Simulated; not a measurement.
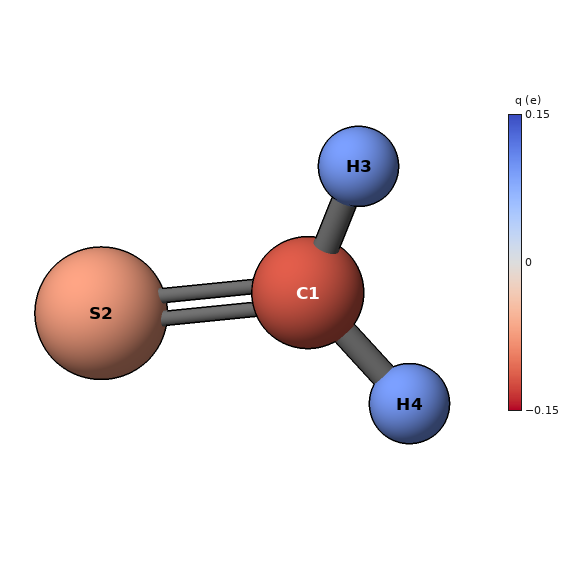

Atoms are coloured by their Mulliken charges. The computed structure is the end point of a PBE-D4/def2-SVP optimisation. No frequency run is at hand to confirm it as a minimum. Method: RKS PBE-D4/def2-SVP.

List the Mulliken charges.

```json
{"atom": "C1", "value (e)": "−0.12"}
{"atom": "S2", "value (e)": "−0.07"}
{"atom": "H3", "value (e)": "0.09"}
{"atom": "H4", "value (e)": "0.09"}
```

Mulliken values depend strongly on the basis set and can even reverse the polarity of a bond.

Run time: a run of the calculation behind this (4 atoms in its input) took 2.5 s on 2 threads of Arm Neoverse V1. The host was shared, and the program was a development build.
